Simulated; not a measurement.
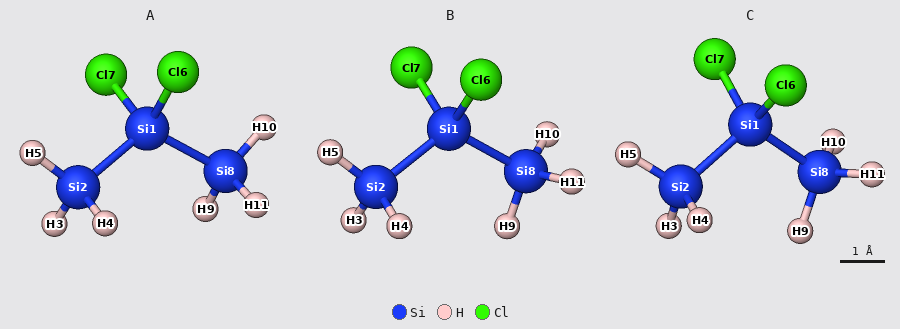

3 geometries from one relaxation of Si3H6Cl2, in shuffled order. A ball-and-stick model, seen at a tilt.

The run prepares the start of a later molecular dynamics calculation, from a guessed geometry.

Method: RKS B3LYP-D4/STO-3G. Set-up: no spin polarisation; force threshold 0.02 eV/Å; at most 40 steps.

**Put them in the order of the run, from the start to the converged end.**

C, B, A. They are steps 0, 9, 20, at +16.4 kJ/mol, +1.46 kJ/mol relative to the last. Over 18 accepted moves (20 points after the start) the energy falls by 16.4 kJ/mol. Largest force component: 1.4 eV/Å at the start, 0.016 eV/Å at the end. The line search rejected the trial steps at points 5, 8 of the run, counted from 0. The forces were under the threshold at step 13 (counted from 0), but the run went on from there. The largest move after the best rigid fit is that of H10, 1.02 Å. By element the largest moves are H 1.02 Å, Cl 0.53 Å, Si 0.19 Å. Among the contacts that change: Si1–Si2 2.220 → 2.276 Å, Si2–H3 1.460 → 1.444 Å. Bond angles that change, for instance: Si2–Si1–Si8 109.5° → 118.2°, Cl6–Si1–Cl7 109.5° → 106.2°. Among other motions, groups turn about Si1–Si8 by about 50°.

Limits of the set-up: STO-3G is a minimal basis, so the numbers are rough.

Cost: the B3LYP-D4/STO-3G relaxation behind this (11 atoms in its input) took 50 s (wall time) on one thread of Intel Xeon Platinum 8488C (Sapphire Rapids), with a peak memory of 0.16 GiB. Command: `dft run input.yaml --threads 1 --pin off --max-ram 2048MiB --backend cpu --events-out ev --progress --plain --runs-dir out`. The host was shared with other jobs. The program was a development build.
